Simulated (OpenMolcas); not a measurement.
# A workflow on C2F5 (SMILES F[C](F)C(F)(F)F)

Aim: the energy (ROHF/ANO-R0), then the energy (CASSCF(3,3)/ANO-R1), then an energy scan (CASPT2(3,3)/ANO-R1), then an energy scan (SC-NEVPT2(3,3)/ANO-R1), then the energy along one coordinate (MC-PDFT[tPBE](3,3)/ANO-R1) of C2F5. 

The calculation is run with OpenMolcas 26.06.

### 1 The system as given

The species is C2F5 (7 atoms), meant as a doublet with charge 0. SMILES: `F[C](F)C(F)(F)F`. The coordinates come from a PBE0-D4/def2-TZVP relaxation.

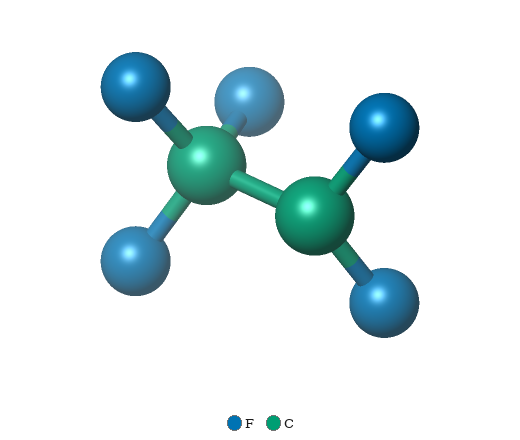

Viewed from a chosen angle; fluorine blue, carbon teal.

### 2 The energy at ROHF/ANO-R0 (sfX2C) (run 1)

The input, geom.xyz:

```xyz
7

F      1.561030    -0.846020     0.512950
C      0.322010    -0.468420     0.723150
F     -0.464130    -1.481230     1.002660
C     -0.228340     0.480800    -0.320510
F      0.577960     1.527090    -0.444820
F     -1.434800     0.896110     0.043240
F     -0.333720    -0.108340    -1.516660
```

The input, step1.input:

```
>>> EXPORT MOLCAS_PRINT=2

&GATEWAY
  Coord
  geom.xyz
  Basis
  ANO-R0
  Group
  NoSym

&SEWARD

&SCF
  UHF
  Spin
  2
  PrOrbitals
  0

&RASSCF
  FileOrb
  $Project.UnaOrb
  Spin
  2
  Nactel
  1 0 0
  Inactive
  28
  Ras2
  1
  OutOrbitals
  Canonical
  OrbListing
  Nothing
```

Started as:

```sh
$ export MOLCAS_MEM=1860
$ pymolcas step1.input > step1.log
```

What it wrote, shortened:

```text
--- Start Module: gateway ---
[...]
--- Stop Module: gateway /rc=_RC_ALL_IS_WELL_ ---
[...]
      Basis functions           35
[...]
--- Start Module: scf ---
[...]
       Convergence after  12 Iterations
[...]
::    Total SCF energy                               -572.7975305395
[...]
      Total spin, S                                     0.5028541398
[...]
--- Stop Module: scf /rc=_RC_ALL_IS_WELL_ ---
--- Start Module: rasscf ---
[...]
      Number of active orbitals                  1
[...]
      Spin quantum number                      0.5
[...]
      Active orbitals                            1
[...]
      Number of CSFs                             1
[...]
      Number of root(s) required                 1
[...]
      Convergence after  6 iterations
[...]
      printout of CI-coefficients larger than  0.05 for root  1
      energy=    -572.795990
      conf/sym  1     Coeff  Weight
             1  u   1.00000 1.00000
      Natural orbitals and occupation numbers for root  1
      sym 1:   1.000000
      ************************************************************************************************************************
      *                                                    Final results                                                     *
[...]
::    RASSCF root number  1 Total energy:   -572.79599024
[...]
      Total electronic charge=   57.000000
      Total            charge=   -0.000000
[...]
      Dipole Moment (debye):
      Origin of the operator (angstrom)=   -0.0055   -0.0007   -0.0237
                   X=  1.0323E-01               Y= -1.3148E-01               Z=  2.5478E-01           Total=  3.0472E-01
      Quadrupole Moment (debye*angstrom):
[...]
--- Stop Module: rasscf /rc=_RC_ALL_IS_WELL_ ---
[...]
```

Run time: 4.2 s. Hardware: 1 thread of Arm Neoverse V2, shared host; peak memory 0.38 GiB.

### 3 The energy at CASSCF(3,3)/ANO-R1 (sfX2C, RICD fitting) (run 2)

geom.xyz is that of step 2.

The input, step2.inp:

```
* C2F5 CASSCF

&GATEWAY
  Coord=geom.xyz
  Basis=ANO-R0
  Group=NoSym

&SEWARD

&RASSCF
  FileOrb=$CurrDir/step1.RasOrb
  Alter=2
  1 13 28
  1 30 32
  Spin=2
  Nactel=3 0 0
  Inactive=27
  Ras2=3
  OrbListing=Nothing
>>> COPY $Project.RunFile RUNFIL1
>>> COPY $Project.RasOrb INPORB

&GATEWAY
  Coord=geom.xyz
  Basis=ANO-R1
  Group=NoSym
  RICD

&SEWARD
>>> COPY $Project.RunFile RUNFIL2

&EXPBAS

&RASSCF
  FileOrb=$Project.ExpOrb
  Spin=2
  Nactel=3 0 0
  Inactive=27
  Ras2=3
  OrbListing=Nothing
  OrbAppear=Compact
```

Started as:

```sh
$ export MOLCAS_MEM=1860
$ pymolcas step2.inp > step2.log
```

What it wrote, shortened:

```text
--- Start Module: gateway ---
[...]
      Basis functions           35
[...]
      Number of active orbitals                  3
[...]
      Spin quantum number                      0.5
[...]
      Active orbitals                            3
[...]
      Number of CSFs                             8
[...]
      Number of root(s) required                 1
[...]
      Convergence after 11 iterations
[...]
      printout of CI-coefficients larger than  0.05 for root  1
      energy=    -572.809049
      conf/sym  111     Coeff  Weight
             1  2u0   0.99559 0.99120
             8  0u2   0.08370 0.00701
      Natural orbitals and occupation numbers for root  1
      sym 1:   1.983781   0.999924   0.016294
      ************************************************************************************************************************
      *                                                    Final results                                                     *
[...]
::    RASSCF root number  1 Total energy:   -572.80904891
[...]
      Basis functions           98
[...]
      Convergence after 12 iterations
[...]
::    RASSCF root number  1 Total energy:   -573.57274855
[...]
      Total electronic charge=   57.000000
      Total            charge=   -0.000000
[...]
```

Run time: 12 s. Hardware: 1 thread of Arm Neoverse V2, shared host; peak memory 0.38 GiB.

### 4 An energy scan at CASPT2(3,3)/ANO-R1 (sfX2C, RICD fitting, ipea shift 0.25 Eh, pt2 variant SS) (run 3)

The input, step3.input:

```
* C2F5 CASPT2
>>> EXPORT MOLCAS_PRINT=2
>>> COPY $CurrDir/step2.RasOrb $Project.RasOrb
>>> ForEach K in (1, 2, 3, 4, 5, 6, 7, 8, 9)

&GATEWAY
  Coord = $CurrDir/point$K.xyz
  Basis = ANO-R1
  Group = NoSym
  RICD

&SEWARD

&RASSCF
  FileOrb = $Project.RasOrb
  Spin = 2
  Nactel = 3 0 0
  Inactive = 27
  Ras2 = 3
  OrbListing = Nothing
  OrbAppear = Compact

&CASPT2
  Imaginary = 0.2
  Frozen = 7
>>> EndDo
```

Started as:

```sh
$ export MOLCAS_MEM=1860
$ pymolcas step3.input > step3.log
```

What it wrote:

```text
--- Start Module: gateway ---

                                              &GATEWAY

                       available to each process: 1.9 GB of memory, 1 thread

++    Symmetry information:
      ---------------------

                    Character Table for C1

                             E
                    a        1  x, y, xy, Rz, z, xz, Ry, yz, Rx, I
--

++    Basis set information:
      ----------------------

      Basis set label: F.ANO-R...3S2P1D.

      Electronic valence basis set:
      ------------------
      Associated Effective Charge   9.000000 au
      Associated Actual Charge      9.000000 au
      Nuclear Model: Finite nucleus - Gaussian distribution
        Gaussian exponent, Xi/bohr**(-2):  5.35469E+08

      Shell  nPrim  nBasis  Cartesian Spherical Contaminant
         s      13       3        X
         p       8       2        X
         d       4       1                 X

      Basis set label: C.ANO-R...3S2P1D.

      Electronic valence basis set:
      ------------------
      Associated Effective Charge   6.000000 au
      Associated Actual Charge      6.000000 au
      Nuclear Model: Finite nucleus - Gaussian distribution
        Gaussian exponent, Xi/bohr**(-2):  6.80775E+08

      Shell  nPrim  nBasis  Cartesian Spherical Contaminant
         s      12       3        X
         p       7       2        X
         d       3       1                 X

      Basis set label: F.ANO-R...3S2P1D.

      Electronic valence basis set:
      ------------------
      Associated Effective Charge   9.000000 au
      Associated Actual Charge      9.000000 au
      Nuclear Model: Finite nucleus - Gaussian distribution
        Gaussian exponent, Xi/bohr**(-2):  5.35469E+08

      Shell  nPrim  nBasis  Cartesian Spherical Contaminant
         s      13       3        X
         p       8       2        X
         d       4       1                 X

      Basis set label: C.ANO-R...3S2P1D.

      Electronic valence basis set:
      ------------------
      Associated Effective Charge   6.000000 au
      Associated Actual Charge      6.000000 au
      Nuclear Model: Finite nucleus - Gaussian distribution
        Gaussian exponent, Xi/bohr**(-2):  6.80775E+08

      Shell  nPrim  nBasis  Cartesian Spherical Contaminant
         s      12       3        X
         p       7       2        X
         d       3       1                 X

      Basis set label: F.ANO-R...3S2P1D.

      Electronic valence basis set:
      ------------------
      Associated Effective Charge   9.000000 au
      Associated Actual Charge      9.000000 au
      Nuclear Model: Finite nucleus - Gaussian distribution
        Gaussian exponent, Xi/bohr**(-2):  5.35469E+08

      Shell  nPrim  nBasis  Cartesian Spherical Contaminant
         s      13       3        X
         p       8       2        X
         d       4       1                 X
--

++    Molecular structure info:
      -------------------------

                    ************************************************
                    **** Cartesian Coordinates / bohr, angstrom ****
                    ************************************************

     Center  Label                x              y              z                     x              y              z
        1      F1               2.846001      -1.419515       0.772271              1.506039      -0.751175       0.408668
        2      C2               0.504593      -0.705954       1.169491              0.267019      -0.373575       0.618868
        3      F3              -0.980997      -2.619888       1.697688             -0.519121      -1.386385       0.898378
        4      C4              -0.431500       0.908580      -0.605676             -0.228340       0.480800      -0.320510
        5      F5               1.092186       2.885782      -0.840588              0.577960       1.527090      -0.444820
        6      F6              -2.711379       1.693402       0.081712             -1.434800       0.896110       0.043240
        7      F7              -0.630639      -0.204733      -2.866072             -0.333720      -0.108340      -1.516660

                    ***************************************
                    *    InterNuclear Distances / bohr    *
                    ***************************************

               1 F1            2 C2            3 F3            4 C4            5 F5            6 F6
    1 F1       0.000000
    2 C2       2.479747        0.000000
    3 F3       4.116212        2.479740        0.000000
    4 C4       4.249798        2.575696        4.249414        0.000000
    5 F5       4.920646        4.157674        6.407288        2.507215        0.000000
    6 F6       6.407152        4.157241        4.920374        2.507249        4.091395        0.000000
    7 F7       5.176897        4.222055        5.175291        2.527551        4.077008        4.076987

               7 F7
    7 F7       0.000000

                    *******************************************
                    *    InterNuclear Distances / angstrom    *
                    *******************************************

[... 175 lines left out ...]
      Convergence after 11 iterations
[... 12 lines left out ...]
      conf/sym  111     Coeff  Weight
[... 14 lines left out ...]
      RASSCF energy for state  1                   -573.55282213
[... 42 lines left out ...]
      Dipole Moment (debye):
[... 127 lines left out ...]
      Imaginary shift                            0.20
[... 50 lines left out ...]
      Total energy:            -574.7366311669
[... 321 lines left out ...]
                                         RASSCF iterations: Energy and convergence statistics
[... 21 lines left out ...]
      energy=    -573.572743
[... 11 lines left out ...]
++    Final optimization conditions:
[... 17 lines left out ...]
      Von Neumann Entropy (Root   1) =  0.57392
[... 114 lines left out ...]
 ###    WARNING: User changed nr of frozen orbitals.                         ###
[... 88 lines left out ...]
      Reference energy:        -573.5727433994
[... 241 lines left out ...]
      Nuclear repulsion energy =  338.16924328
[... 88 lines left out ...]
      printout of CI-coefficients larger than  0.05 for root  1
[... 9 lines left out ...]
      *                                                    Final results                                                     *
[... 19 lines left out ...]
::    RASSCF root number  1 Total energy:   -573.56507708
[... 101 lines left out ...]
      Spin density orbitals for root   1 are written to the SPDORB.1 file
[... 98 lines left out ...]
  FINAL CASPT2 RESULT:
[... 26 lines left out ...]
::    CASPT2 Root  1     Total energy:   -574.74448315
[... 302 lines left out ...]
      Note: transformation to natural orbitals
[... 10 lines left out ...]
      Natural orbitals and occupation numbers for root  1
[... 20 lines left out ...]
      Final state energy(ies):
[... 104 lines left out ...]
      Natural orbitals for root   1 are written to the RASORB.1 file
[... 72 lines left out ...]
 Compute H0 matrices for state    1
[... 33 lines left out ...]
      Reference weight:           0.79127
[... 313 lines left out ...]
      Convergence after 10 iterations
[... 12 lines left out ...]
      conf/sym  111     Coeff  Weight
[... 18 lines left out ...]
      RASSCF energy for state  1                   -573.49470932
[... 42 lines left out ...]
      Dipole Moment (debye):
[... 127 lines left out ...]
      Imaginary shift                            0.20
[... 49 lines left out ...]
      Total energy:            -574.6763844326
[... 304 lines left out ...]
                                         RASSCF iterations: Energy and convergence statistics
[... 21 lines left out ...]
      energy=    -573.474367
[... 13 lines left out ...]
++    Final optimization conditions:
[... 17 lines left out ...]
      Von Neumann Entropy (Root   1) =  0.79015
[... 113 lines left out ...]
 ###    WARNING: User changed nr of frozen orbitals.                         ###
[... 87 lines left out ...]
      Reference energy:        -573.4743672079
[... 241 lines left out ...]
      Nuclear repulsion energy =  290.62908981
[... 88 lines left out ...]
      printout of CI-coefficients larger than  0.05 for root  1
[... 9 lines left out ...]
      *                                                    Final results                                                     *
[... 19 lines left out ...]
::    RASSCF root number  1 Total energy:   -573.47839492
[... 102 lines left out ...]
      Spin density orbitals for root   1 are written to the SPDORB.1 file
[... 98 lines left out ...]
  FINAL CASPT2 RESULT:
[... 27 lines left out ...]
::    CASPT2 Root  1     Total energy:   -574.65369246
[... 302 lines left out ...]
      Note: transformation to natural orbitals
[... 8 lines left out ...]
      Natural orbitals and occupation numbers for root  1
[... 20 lines left out ...]
      Final state energy(ies):
[... 104 lines left out ...]
      Natural orbitals for root   1 are written to the RASORB.1 file
[... 72 lines left out ...]
 Compute H0 matrices for state    1
[... 34 lines left out ...]
      Reference weight:           0.79002
[... 315 lines left out ...]
      Convergence after  8 iterations
[... 12 lines left out ...]
      conf/sym  111     Coeff  Weight
[... 14 lines left out ...]
      RASSCF energy for state  1                   -573.48007086
[... 42 lines left out ...]
      Dipole Moment (debye):
[... 55 lines left out ...]
      NBO located      0.996 non-bonded electrons on atom C2
      NBO located      1.000 non-bonded electrons on atom F3
      NBO located      0.997 non-bonded electrons on atom F3
      NBO located      0.996 non-bonded electrons on atom C4
      NBO located      1.000 non-bonded electrons on atom F5
      NBO located      0.996 non-bonded electrons on atom F5
      NBO located      1.000 non-bonded electrons on atom F6
      NBO located      1.007 non-bonded electrons on atom F6
      NBO located      1.000 non-bonded electrons on atom F7
      NBO located      0.997 non-bonded electrons on atom F7
      The remaining   17.343 electrons are to be considered as diffuse
--

--

      Average orbitals are written to the RASORB file
      Natural orbitals for root   1 are written to the RASORB.1 file
      Spin density orbitals for root   1 are written to the SPDORB.1 file

--- Stop Module: rasscf /rc=_RC_ALL_IS_WELL_ ---
--- Module rasscf spent 3 seconds ---

--- Start Module: caspt2 ---

                                              &CASPT2

                       available to each process: 1.9 GB of memory, 1 thread

 ###############################################################################
 ###    WARNING: User changed nr of frozen orbitals.                         ###
 ###############################################################################

++    Wave function specifications:
      -----------------------------

      Number of closed shell electrons          40
      Number of electrons in active shells       3
      Max number of holes in RAS1 space          0
      Max number of electrons in RAS3 space      0
      Number of inactive orbitals               20
      Number of active orbitals                  3
      Number of secondary orbitals              68
      Spin quantum number                      0.5
      State symmetry                             1
      Number of CSFs                             8
      Number of CASSCF root(s) available         1
      CASPT2 state passed to geometry opt.       1
      A file JOBMIX will be created
      This is a CASSCF or RASSCF reference function
--

++    Orbital specifications:
      -----------------------

      Symmetry species                           1
                                                 a
      Frozen orbitals                            7
      Inactive orbitals                         20
      Active orbitals                            3
      Secondary orbitals                        68
      Deleted orbitals                           0
      Number of basis functions                 98
--

++    CASPT2 specifications:
      ----------------------

      Type of calculation                        SS-CASPT2
      Fock operator                              state-specific
      IPEA shift                                 0.25
      Real shift                                 0.00
      Imaginary shift                            0.20
      The input orbitals will be transformed to quasi-canonical
--

--------------------------------------------------------------------------------
 Estimated memory requirements:
  POLY3 :                   250248
  RHS:                     1268444
  SIGMA :                  1235320
  PRPCTL:                        0
 Available workspace:    232482756

++ CASPT2 computation for group   1

********************************************************************************
 Multi-State initialization phase begins for group   1
--------------------------------------------------------------------------------
********************************************************************************
 Compute H0 matrices for state    1
--------------------------------------------------------------------------------
--------------------------------------------------------------------------------
 H0 matrices have been computed.

********************************************************************************
  CASPT2 EQUATION SOLUTION
--------------------------------------------------------------------------------

  Total nr of CASPT2 parameters:
   Before reduction:     1334116
   After  reduction:     1322144

 Variance of |WF0>:       6.1219126668

 The contributions to the second order correlation energy in atomic units.
-----------------------------------------------------------------------------------------------------------------------------
  IT.      VJTU        VJTI        ATVX        AIVX        VJAI        BVAT        BJAT        BJAI        TOTAL       RNORM
-----------------------------------------------------------------------------------------------------------------------------
   1    -0.000004   -0.001938   -0.000008   -0.010815   -0.063385   -0.012547   -0.061097   -1.017808   -1.167602    0.008620
   2    -0.000004   -0.002026   -0.000009   -0.010996   -0.063721   -0.012680   -0.061123   -1.017987   -1.168545    0.001473
   3    -0.000004   -0.002033   -0.000009   -0.010989   -0.063700   -0.012674   -0.061096   -1.017933   -1.168438    0.000289
   4    -0.000004   -0.002035   -0.000009   -0.010987   -0.063690   -0.012670   -0.061094   -1.017925   -1.168413    0.000056
   5    -0.000004   -0.002035   -0.000009   -0.010987   -0.063690   -0.012670   -0.061096   -1.017926   -1.168416    0.000012
   6    -0.000004   -0.002035   -0.000009   -0.010987   -0.063690   -0.012670   -0.061096   -1.017926   -1.168417    0.000002
-----------------------------------------------------------------------------------------------------------------------------

  FINAL CASPT2 RESULT:

      Reference energy:        -573.4800708647
      E2 (Non-variational):      -1.1684169684
      Shift correction:          -0.0028543763
      E2 (Variational):          -1.1712713447
      Total energy:            -574.6513422094
      Residual norm:              0.0000003123
      Reference weight:           0.79020

      Contributions to the CASPT2 correlation energy
      Active & Virtual Only:         -0.0126791260
      One Inactive Excited:          -0.0720862217
      Two Inactive Excited:          -1.0836516206

++ Denominators, etc.
--------------------------------------------------------------------------------------------------------------
 Report on small energy denominators, large coefficients, and large energy contributions.
CASE  SYMM ACTIVE-MIX  NON-ACTIVE INDICES          DENOMINATOR     RHS VALUE       COEFFICIENT     CONTRIBUTION
VJTIP    1  Mu1.0002  In1.019 In1.019               2.00875867      0.04439572     -0.02590026     -0.00114986
VJAIP    1  Mu1.0002  Se1.053 In1.023 In1.019       2.85994124     -0.07021255      0.02628268     -0.00184537
VJAIM    1  Mu1.0002  Se1.040 In1.019 In1.017       2.25743231     -0.06650566      0.03107416     -0.00206661
BVATP    1  Mu1.0002  Se1.040 Se1.040               2.10693237     -0.07567284      0.03620650     -0.00273985
--

   (Skipping property calculation,
    use PROP keyword to activate)
--

  Total CASPT2 energies:
::    CASPT2 Root  1     Total energy:   -574.65134221

  A NEW JOBIPH FILE NAMED 'JOBMIX' IS PREPARED.
********************************************************************************
--- Stop Module: caspt2 /rc=_RC_ALL_IS_WELL_ ---
--- Module caspt2 spent 2 seconds ---

>>> END FOREACH

.##################.
.# Happy landing! #.
.##################.

    Timing: Wall=88.34 User=81.14 System=6.26
```

It took 89 s on 1 thread of Arm Neoverse V2, shared host; peak memory 0.087 GiB.

The scan, from its lowest point:

| C4–C2 (Å) | energy (kJ/mol) |
| --- | --- |
| 1.363 | 44.2 |
| 1.514 | 0.0 |
| 1.666 | 23.6 |
| 1.893 | 101.9 |
| 2.196 | 202.3 |
| 2.574 | 258.2 |
| 3.029 | 261.9 |
| 3.634 | 264.1 |
| 4.543 | 268.1 |

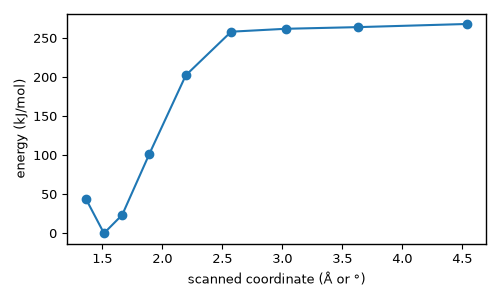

Energy along the scan.

(Part 1 of 3 ends here.)
